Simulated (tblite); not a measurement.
## Run report: Al2SbP, single-point calculation

- system: Al2SbP (I-42d, 8 atoms in the cell)
- method: GFN2-xTB tight binding on a periodic cluster of cells at the zone centre (tblite 0.8.0)

The structure was built on a prototype by a generator; it need not be a known phase. The run did not end well. The geometry comes from this level: r2SCAN (a point of a series of volumes). It belongs to a series of runs on one base structure; here: volume -6%.

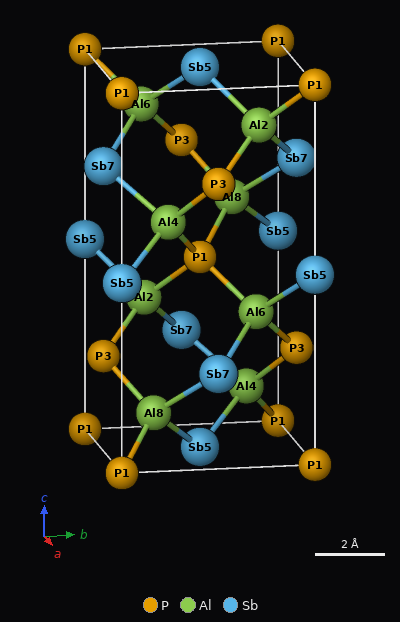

**Figure 1.** The structure (ball-and-stick view of the cell 2 times as large as that of the calculation, set on its symmetry axes, seen slightly off an axis; atoms are numbered from 1 in the order of the input). An atom can appear more than once, as a periodic image. Near neighbours in the periodic cell (some may lie outside the picture): P has 4 Al at 2.35 Å; Al has 2 P at 2.35 Å and 2 Sb at 2.60 Å; Sb has 4 Al at 2.60 Å.

### The input
```python
import json
from ase import Atoms
from ase.build import make_supercell
from ase.units import Bohr, GPa, Hartree
from tblite.interface import Calculator

atoms = Atoms(['P', 'Al', 'P', 'Al', 'Sb', 'Al', 'Sb', 'Al'],
              cell=[[-2.85478712, 2.85478712, 5.6657779], [2.85478712, -2.85478712, 5.6657779], [2.85478712, 2.85478712, -5.6657779]],
              scaled_positions=[[0.0, 0.0, 0.0], [0.625, 0.662782895, 0.537782895], [0.25, 0.75, 0.5], [0.912782895, 0.375, 0.037782895], [0.5, 0.5, 0.0], [0.125, 0.087217105, 0.462217105], [0.75, 0.25, 0.5], [0.337217105, 0.875, -0.037782895]],
              pbc=True)
cluster = make_supercell(atoms, [[0, 2, 2], [2, 0, 2], [1, 1, 0]])
calc = Calculator('GFN2-xTB', cluster.numbers, cluster.positions / Bohr, lattice=cluster.cell[:] / Bohr, periodic=cluster.pbc)
calc.set('temperature', 0.02 / Hartree)
calc.set('max-iter', 150)
res = calc.singlepoint()
levels = res.get('orbital-energies') * Hartree
nv = round(res.get('orbital-occupations').sum() / 2)
cells = len(cluster) // len(atoms)
out = {'energy_per_cell': res.get('energy') * Hartree / cells, 'homo': levels[nv - 1], 'lumo': levels[nv],
       'stress': (-res.get('virial') * Hartree / cluster.get_volume() / GPa).tolist(), 'charges': res.get('charges')[:len(atoms)].tolist(), 'electrons': 2 * nv / cells}
json.dump(out, open('results.json', 'w'))
for key, value in out.items():
    print(key, value)
```

Launch command:
```bash
python run.py
```

### Output
```
------------------------------------------------------------
  cycle        total energy    energy error   density error
------------------------------------------------------------
      1     -108.9579681207  -1.0988625E+02   4.3753240E-01
      2     -109.5527999988  -5.9483188E-01   2.9912026E-01
      3     -109.8527909741  -2.9999098E-01   2.9524726E-01
      4     -111.0934189593  -1.2406280E+00   1.7339556E-01
      5     -111.2052979837  -1.1187902E-01   1.7236615E-01
      6     -111.2140346685  -8.7366847E-03   1.8671770E-01
      7     -110.7328322317   4.8120244E-01   1.6126709E-01
      8     -111.0185917150  -2.8575948E-01   1.2023749E-01
      9     -110.8841597978   1.3443192E-01   1.1253233E-01
     10     -110.5313858635   3.5277393E-01   1.2005726E-01
     11     -111.0717575274  -5.4037166E-01   7.6605816E-02
     12     -111.2086749438  -1.3691742E-01   3.2425852E-02
     13     -111.2121339989  -3.4590551E-03   2.3883209E-02
     14     -111.2136347275  -1.5007286E-03   2.9811483E-02
     15     -111.2156604831  -2.0257556E-03   2.2310538E-02
     16     -111.2251081616  -9.4476785E-03   6.8344229E-03
     17     -111.2260820371  -9.7387549E-04   4.0261387E-03
     18     -111.2263634777  -2.8144057E-04   2.5325592E-03
     19     -111.2265877545  -2.2427684E-04   2.1838363E-03
     20     -111.2266694757  -8.1721141E-05   1.9605593E-03
     21     -111.2266730799  -3.6042179E-06   1.9312843E-03
     22     -111.2265413365   1.3174336E-04   2.7613347E-03
     23     -111.2263832570   1.5807951E-04   2.7335820E-03
     24     -111.2264568585  -7.3601438E-05   2.9527802E-03
     25     -111.2266495855  -1.9272705E-04   2.8053012E-03
     26     -111.2267228970  -7.3311444E-05   2.4361977E-03
     27     -111.2266149829   1.0791409E-04   2.9670350E-03
     28     -111.2265560620   5.8920886E-05   3.1696576E-03
     29     -111.2266409691  -8.4907145E-05   2.7465429E-03
     30     -111.2267013034  -6.0334244E-05   2.5105500E-03
     31     -111.2267422711  -4.0967707E-05   2.3783497E-03
     32     -111.2267462392  -3.9680947E-06   2.3639488E-03
     33     -111.2267512406  -5.0014103E-06   2.3680596E-03
     34     -111.2267506854   5.5515925E-07   2.4308513E-03
     35     -111.2268133760  -6.2690559E-05   2.1303964E-03
     36     -111.2268791690  -6.5793053E-05   1.8239354E-03
     37     -111.2268698423   9.3267090E-06   1.8701259E-03
     38     -111.2269015518  -3.1709476E-05   1.7726929E-03
     39     -111.2269377215  -3.6169695E-05   1.6306077E-03
     40     -111.2269749892  -3.7267724E-05   1.4379322E-03
     41     -111.2269857355  -1.0746274E-05   1.3440924E-03
     42     -111.2269853675   3.6799555E-07   1.3518559E-03
     43     -111.2269893103  -3.9427819E-06   1.3387705E-03
     44     -111.2270098727  -2.0562373E-05   1.1762094E-03
     45     -111.2270729669  -6.3094274E-05   7.5030099E-04
     46     -111.2270982112  -2.5244312E-05   6.7326150E-04
     47     -111.2271071335  -8.9222694E-06   6.6809836E-04
     48     -111.2271043970   2.7365313E-06   6.7207324E-04
     49     -111.2270629474   4.1449543E-05   8.2778287E-04
     50     -111.2270609864   1.9610116E-06   8.3769179E-04
     51     -111.2270519858   9.0005908E-06   9.2150429E-04
     52     -111.2270534964  -1.5105549E-06   9.1159308E-04
     53     -111.2270711166  -1.7620176E-05   8.1893089E-04
     54     -111.2270712488  -1.3218657E-07   8.1601520E-04
     55     -111.2270789332  -7.6844042E-06   8.6443814E-04
     56     -111.2271027006  -2.3767400E-05   8.6473087E-04
     57     -111.2271197737  -1.7073127E-05   9.0196673E-04
     58     -111.2270881571   3.1616568E-05   8.6912300E-04
     59     -111.2270650114   2.3145703E-05   9.3019656E-04
     60     -111.2270681664  -3.1549740E-06   9.0236667E-04
     61     -111.2270832751  -1.5108688E-05   8.3631472E-04
     62     -111.2271241566  -4.0881546E-05   9.0463979E-04
     63     -111.2271271287  -2.9720320E-06   9.2019920E-04
     64     -111.2271021817   2.4946986E-05   8.0890173E-04
     65     -111.2270715610   3.0620641E-05   7.6738083E-04
     66     -111.2270857568  -1.4195803E-05   6.5656762E-04
     67     -111.2271126954  -2.6938532E-05   6.5689211E-04
     68     -111.2271135460  -8.5067950E-07   6.6112259E-04
     69     -111.2270844713   2.9074769E-05   5.5748918E-04
     70     -111.2270620895   2.2381757E-05   5.9011935E-04
     71     -111.2270655022  -3.4126895E-06   5.5762800E-04
     72     -111.2270756681  -1.0165922E-05   5.0987489E-04
     73     -111.2270837617  -8.0935380E-06   4.9010110E-04
     74     -111.2270837504   1.1298440E-08   4.9011260E-04
     75     -111.2270703001   1.3450302E-05   5.2326469E-04
     76     -111.2270466545   2.3645588E-05   6.5609297E-04
     77     -111.2270474921  -8.3758073E-07   6.5247837E-04
     78     -111.2270457450   1.7470905E-06   6.6355603E-04
     79     -111.2270483249  -2.5798949E-06   6.4655426E-04
     80     -111.2270619297  -1.3604801E-05   5.6185464E-04
     81     -111.2270912911  -2.9361432E-05   4.7269795E-04
     82     -111.2271354800  -4.4188894E-05   6.6018987E-04
     83     -111.2271427593  -7.2793616E-06   7.1119589E-04
     84     -111.2271151505   2.7608845E-05   5.4475341E-04
     85     -111.2271032885   1.1861999E-05   5.1044248E-04
     86     -111.2271017978   1.4906627E-06   5.0328584E-04
     87     -111.2271010578   7.4001161E-07   5.0174598E-04
     88     -111.2270758381   2.5219737E-05   5.1958863E-04
     89     -111.2270555512   2.0286911E-05   6.2203625E-04
     90     -111.2270556187  -6.7507273E-08   6.2209106E-04
     91     -111.2270645828  -8.9641488E-06   5.6985434E-04
     92     -111.2270781092  -1.3526392E-05   5.1213328E-04
     93     -111.2270811242  -3.0149401E-06   5.0498520E-04
     94     -111.2270816518  -5.2767089E-07   5.0474514E-04
     95     -111.2270811587   4.9318518E-07   5.0461394E-04
     96     -111.2270888593  -7.7006652E-06   4.9237028E-04
     97     -111.2271091713  -2.0311974E-05   5.3270700E-04
     98     -111.2271164961  -7.3248144E-06   5.7033502E-04
     99     -111.2271156561   8.4003598E-07   5.6602276E-04
    100     -111.2271115193   4.1368038E-06   5.4708402E-04
    101     -111.2271067250   4.7942673E-06   5.2765772E-04
    102     -111.2271066230   1.0197208E-07   5.2173429E-04
    103     -111.2271182432  -1.1620119E-05   5.6845170E-04
    104     -111.2271246123  -6.3691438E-06   6.0441252E-04
    105     -111.2271227799   1.8323830E-06   5.9262166E-04
    106     -111.2271164747   6.3051863E-06   5.5293445E-04
    107     -111.2271153427   1.1320293E-06   5.4351323E-04
    108     -111.2271203800  -5.0373105E-06   5.7029620E-04
    109     -111.2271258358  -5.4558405E-06   6.0408580E-04
    110     -111.2271259490  -1.1314503E-07   6.0481651E-04
    111     -111.2271211511   4.7979389E-06   5.7576146E-04
    112     -111.2271123762   8.7748935E-06   5.2978756E-04
    113     -111.2270967726   1.5603555E-05   4.8175431E-04
    114     -111.2270756154   2.1157250E-05   5.0368221E-04
    115     -111.2270707972   4.8181614E-06   5.2210229E-04
    116     -111.2270733906  -2.5934450E-06   5.1148963E-04
    117     -111.2270694288   3.9618233E-06   5.2713953E-04
    118     -111.2270641299   5.2989412E-06   5.5089630E-04
    119     -111.2270427448   2.1385106E-05   6.8143740E-04
    120     -111.2270260400   1.6704728E-05   8.0028753E-04
    121     -111.2270197653   6.2746935E-06   8.4709593E-04
    122     -111.2270205511  -7.8575867E-07   8.4122326E-04
    123     -111.2270243188  -3.7676740E-06   8.1240866E-04
    124     -111.2270228554   1.4634134E-06   8.2227133E-04
    125     -111.2270199366   2.9187206E-06   8.4348912E-04
    126     -111.2270246943  -4.7576888E-06   8.0841927E-04
    127     -111.2270315054  -6.8110737E-06   7.5820723E-04
    128     -111.2270368530  -5.3475587E-06   7.1951296E-04
    129     -111.2270412968  -4.4438714E-06   6.8784420E-04
    130     -111.2270421280  -8.3117187E-07   6.8195797E-04
    131     -111.2270445757  -2.4476645E-06   6.6522223E-04
    132     -111.2270585018  -1.3926129E-05   5.7640419E-04
    133     -111.2270762570  -1.7755169E-05   4.9239802E-04
    134     -111.2270886279  -1.2370884E-05   4.6882883E-04
    135     -111.2271050933  -1.6465491E-05   4.9253653E-04
    136     -111.2271091949  -4.1015709E-06   5.0737901E-04
    137     -111.2271080193   1.1756221E-06   5.0291510E-04
    138     -111.2271071001   9.1921586E-07   5.0027356E-04
    139     -111.2271072527  -1.5264438E-07   5.0075031E-04
    140     -111.2271087736  -1.5208396E-06   5.0644615E-04
    141     -111.2271024921   6.2814374E-06   4.8598666E-04
    142     -111.2270932576   9.2344982E-06   4.7122336E-04
    143     -111.2270790355   1.4222083E-05   4.8658351E-04
    144     -111.2270687696   1.0265916E-05   5.2346947E-04
    145     -111.2270714209  -2.6512425E-06   5.1161675E-04
    146     -111.2270854000  -1.3979105E-05   4.7231975E-04
    147     -111.2271005041  -1.5104109E-05   4.8088539E-04
    148     -111.2271004355   6.8534973E-08   4.8072478E-04
    149     -111.2270957468   4.6887308E-06   4.7234264E-04
    150     -111.2270936146   2.1322288E-06   4.7000767E-04
------------------------------------------------------------

 total:                                  18.900 sec
tblite.exceptions.TBLiteRuntimeError: SCF not converged in 150 cycles
```

### Outcome

| quantity | value |
| --- | --- |
| outcome | not converged |
| space group (tolerance 0.01 Å) | I-42d (122) |
| hardware | 1 thread of Arm Neoverse V1, 24 GiB of memory available, shared host |
| wall time | 20 s |
| peak memory | 0.14 GiB |

### What went wrong

The run did not converge. Its last values are not results.
